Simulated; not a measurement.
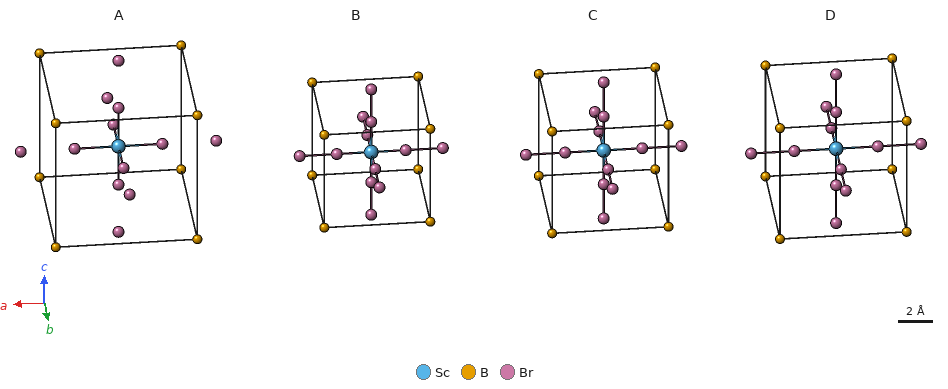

4 geometries from one relaxation of a crystal of ScBBr$_{6}$ (a generated structure, set up in Pm-3m) (coarse preliminary run), in shuffled order. Style: ball-and-stick. Shown: the cell of the calculation, from a free direction.

Computed with an electronic-structure code, DFT PBE, scalar-relativistic, plane waves, PAW. (plane-wave cutoff 420 eV; k-point mesh 4 × 4 × 4; occupations gaussian; smearing width 0.1 eV; no spin polarisation; cell and atoms relaxed; force threshold 0.04 eV/Å; at most 70 steps)

Order the frames from highest to lowest energy.

B, C, D, A. They are steps 0, 2, 4, 11, at +2608 meV per atom, +843 meV per atom, +215 meV per atom relative to the last. Over 9 accepted moves (11 points after the start) the energy falls by 2608 meV per atom. The largest force component goes from 5.8 to 0.0048 eV/Å. Pressure: 43.01 GPa at the start and 0.05 GPa at the end. The SCF was repeated twice at an unchanged geometry on a basis and grid sized afresh for the cell, which shifted the energy by 86.5 meV per atom at most. The largest moves relative to the cell, 0.13 Å, are those of Br atoms. Sc and B stay in place. The drawn cell changes as follows: a = b = c 6.315 → 8.435 Å (+33.6 %); the volume changes by +138.4 %. Among the contacts that change: Br–Br 2.212 → 3.207 Å, Br–Br 2.901 → 3.697 Å, Br–Sc 2.051 → 2.614 Å. Near contacts open: Br–Br (2.21 → 3.21 Å). The space group stays Pm-3m (No. 221). The run took 110 s on 1 thread of Intel(R) Xeon(R) Platinum 8488C (Sapphire Rapids) (shared host), peak memory 0.78 GiB.
